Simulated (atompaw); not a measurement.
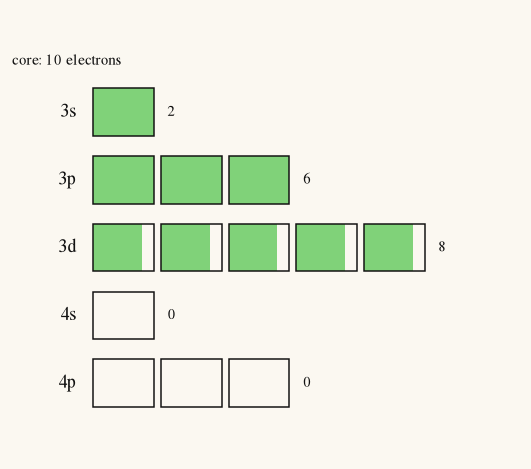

The valence shells of the reference configuration: a box for each of the 2l + 1 orbitals, shaded by the share of the shell that is filled, with the electron count at the right.

**Run report: Ni, pseudopotential generation**

Nickel (Ni, Z = 28), core [Ne], reference valence 3s2 3p6 3d8 4s0 4p0 (an ion of charge +2), valence charge 18. Computed at this level: PAW (atompaw) potential, LDA (PW92), scalar-relativistic, made with atompaw 4.2.0.5.

## Results in brief

- outcome: generated
- cutoffs needed: 120 Ry and 230 Ry (the cutoffs, on a coarse ladder, from which the occupation-weighted sum of valence levels, in a spherical-Bessel basis at the reference potential, stays within 10 and 1 mRy of its value at 400 Ry); ghost states and empty shells don't enter this sum
- ghost test: no ghost state below the valence levels in the s, p, d, f channels (spherical-Bessel basis up to 400 Ry, 20 bohr box)
- lowest eigenvalue of the overlap operator S in a Bessel basis (separate test): 0.16 (s channel)
- overlap eigenvalues printed by atompaw (projector basis): 0.208, 0.6, 2.26, 6.69, 7.44, 105
- share of each valence orbital outside the PAW sphere: 3s 0 %, 4s 75 %, 3p 1 %, 4p 87 %, 3d 8 %
- range over which the phases arctan(r u′/u) at the test radius agree within 0.05 rad (a looser test near the poles than one of phase shifts): s: over the whole range computed; p: over the whole range computed; d: up to about 2.4 Ry
- valence energy, all-electron and PAW: −421.6277 and −421.6277 Ry
- hardware: 1 CPU thread, shared host
- wall time: 2.1 s

## Input
```
Ni 28
LDA-PW scalarrelativistic loggrid 1500 logderivrange -12 5 426
4 4 3 0 0 0
4 0 0
4 1 0
3 2 8
0 0 0
c
c
v
v
c
v
v
v
2
1.76 1.40 1.46 1.56
n
n
y
0.8
n
custom rrkj gramschmidtortho sinc
bessel
1.00
1.16
0.80
1.16
1.76
1.76
```

The lines that ask for output files, and the closing END, are left off the end of the input.

Run as:
```bash
atompaw < Ni.input > Ni.log
```

## Output
```
 Completed calculations for Ni (AE)

 Exchange-correlation type: LDA, Perdew-Wang correlation

 Radial integration grid is logarithmic
 r0 =   2.9784097E-04 h =   8.3395472E-03   n =      1500 rmax =   8.0000000E+01

 Scalar relativistic calculation

 AEatom converged in  24 iterations
   nz     =  28.00
   delta  =       3.180437652005E-17

 All Electron Orbital energies:
  n  l      occupancy      energy
  1  0      2.0000000E+00 -6.0379616E+02
  2  0      2.0000000E+00 -7.3445412E+01
  3  0      2.0000000E+00 -9.5752716E+00
  4  0      0.0000000E+00 -1.6049042E+00
  2  1      6.0000000E+00 -6.3476673E+01
  3  1      6.0000000E+00 -6.6924133E+00
  4  1      0.0000000E+00 -1.1063081E+00
  3  2      8.0000000E+00 -2.1101646E+00

 Total energy
   Total                    :    -3034.11746310577200

 ---
 Completed calculations for Ni (SC)

 Exchange-correlation type: LDA, Perdew-Wang correlation

 Radial integration grid is logarithmic
 r0 =   2.9784097E-04 h =   8.3395472E-03   n =      1500 rmax =   8.0000000E+01

 Scalar relativistic calculation

 SCatom converged in   1 iterations
   nz     =  28.00
   delta  =       6.960652240940E-18

 Valence Electron Orbital energies:
  n  l      occupancy      energy
   3  0      2.0000000E+00 -9.5752716E+00
   4  0      0.0000000E+00 -1.6049042E+00
   3  1      6.0000000E+00 -6.6924133E+00
   4  1      0.0000000E+00 -1.1063081E+00
   3  2      8.0000000E+00 -2.1101646E+00

 Total energy
   Total                    :    -3034.11746310567378
   Valence                  :     -421.62771414678377

 PAW parameters:
       lmax =            2
         rc =    1.7694857874198635
        irc =         1043
   rc_shape =    1.4009315310314361
    rc_vloc =    1.4605948924019880
    rc_core =    1.5613851616050811
   Vloc: truncated form - Vps(r)=A.sin(qr)/r for r<rc
   Projector type: RRKJ pseudization + Gram-Schmidt ortho.
   Sinc^2 compensation charge shape zeroed at   1.4009E+00

 Number of basis functions     6
 No.   n  nodes  l      Energy         Cp coeff         Occ
  1    3    2    0   -0.9575272E+01  0.1000000E+01  0.2000000E+01
  2    4    3    0   -0.1604904E+01  0.3295391E+00  0.0000000E+00
  3    3    1    1   -0.6692413E+01  0.1000000E+01  0.6000000E+01
  4    4    2    1   -0.1106308E+01  0.1583957E+00  0.0000000E+00
  5    3    0    2   -0.2110165E+01  0.1000000E+01  0.8000000E+01
  6  999    1    2    0.8000000E+00  0.3067715E+00  0.0000000E+00

 Eigenvalues of overlap operator (in the basis of projectors):
    1        2.08366263E-01
    2        6.00285332E-01
    3        2.25608618E+00
    4        6.69184009E+00
    5        7.44401458E+00
    6        1.05281774E+02

 Orbital leakage outside PAW augmentation regions
   orb  is_core?  %out_of_sphere
   1 0    T           0.00
   2 0    T           0.00
   3 0    F           0.37
   4 0    F          74.79
   2 1    T           0.00
   3 1    F           0.96
   4 1    F          86.57
   3 2    F           8.33

 Summary of PAW energies
   Total valence energy     :   -421.62773712412923
   Smooth energy            :    131.63300322449621
   One center               :   -553.26074034862540
   Smooth kinetic           :     98.82511955494344
   Vloc energy              :     39.41693740164204
   Smooth exch-corr         :    -22.43016770812201
   One-center xc            :    -98.11418247572261
```

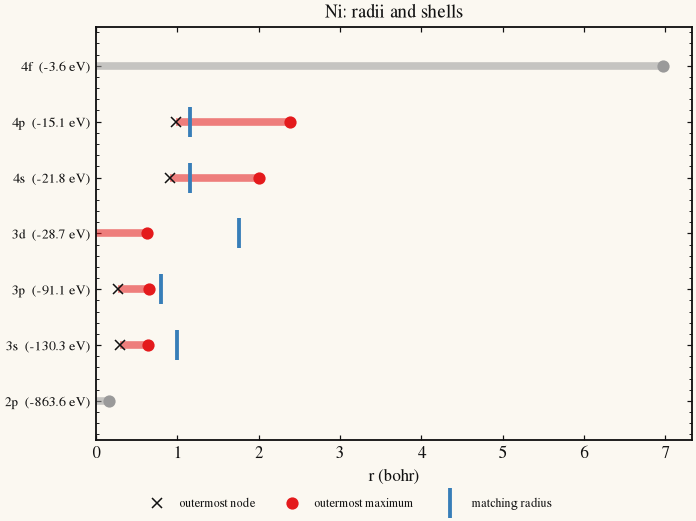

Outer shells of the all-electron reference atom: each bar runs from the outermost node (or the nucleus) to the outermost maximum of u(r); the tick is the radius chosen for the pseudo-wave. Shells without a tick have no pseudo-wave of their own. Levels, nodes and maxima are from ld1.x, scalar-relativistic.

- Radii against the shells: 3s: 1.00 bohr, outside the maximum; 3p: 0.80 bohr, outside the maximum; 3d: 1.76 bohr, outside the maximum; 4s: 1.16 bohr, between node and maximum; 4p: 1.16 bohr, between node and maximum.

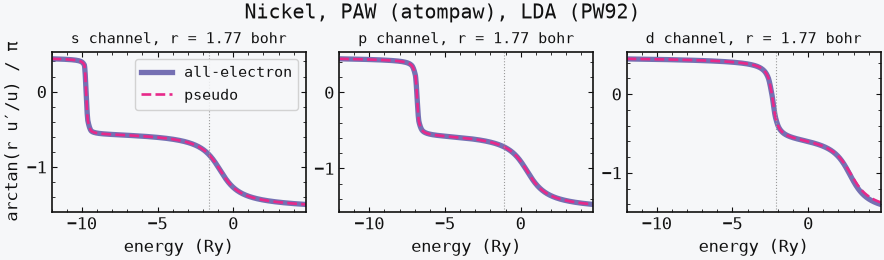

Unwrapped phase arctan(r u′/u) in units of π against energy, all-electron (solid) and pseudo (dashed); the pseudo phase is matched to the all-electron one at the reference energy. Here u = r R(r). A near-vertical step is a level narrower than the spacing of the points behind the curves. The dotted line marks the reference energy of the channel.

- Range over which the phases agree within 0.05 rad: s: over the whole range drawn; p: over the whole range drawn; d: up to about 2.4 Ry.
- Ghost states: the plot shows none: the two phases stay within 0.12 rad of each other in all channels drawn. The separate test gives: no ghost state below the valence levels in the s, p, d, f channels.

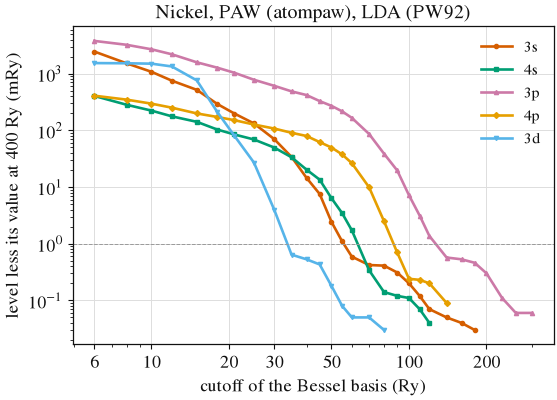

The pseudo-atom Hamiltonian at the reference potential is diagonalised in spherical Bessel functions (20 bohr box) up to the cutoff. Curves: distance of each valence level from its value at 400 Ry.

- Cutoffs from which each level stays within 1 mRy: 3s: 60 Ry; 4s: 70 Ry; 3p: 140 Ry; 4p: 90 Ry; 3d: 35 Ry.
- Cutoffs for 10 and 1 mRy in the occupation-weighted sum of levels: 120 Ry and 230 Ry, on the ladder of cutoffs that was run.
- Hardest occupied shell: 3p: its level needs 140 Ry to come within 1 mRy, against 60 Ry for 3s.

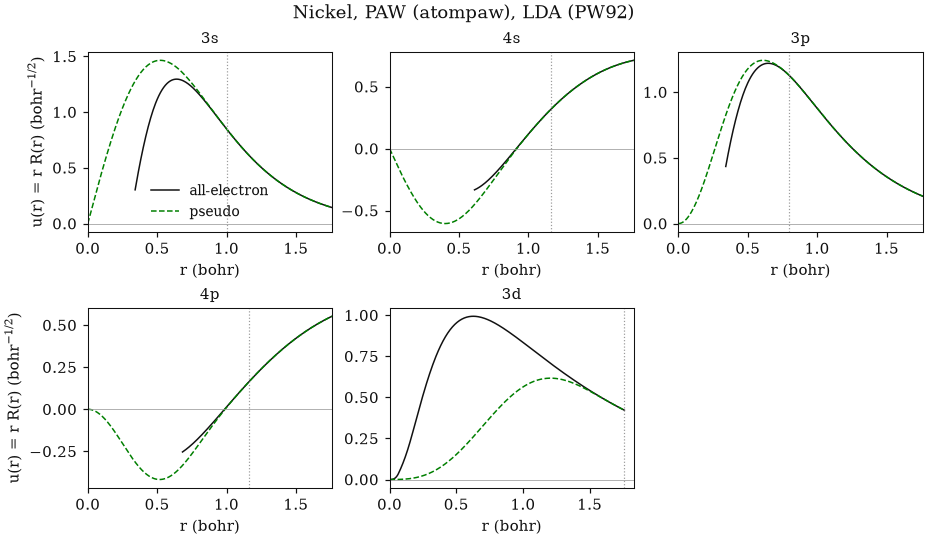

All-electron valence functions (solid) with their pseudo partners (dashed). Dotted lines mark the matching radii. The innermost oscillations of some all-electron curves aren't drawn. Pseudo-waves: 3s has no node; 4s has a node at about 0.9 bohr; 3p has no node; 4p has a node at about 1.0 bohr; 3d has no node. A node in 4s and 4p is allowed, since a lower shell of the same l is also in the valence.
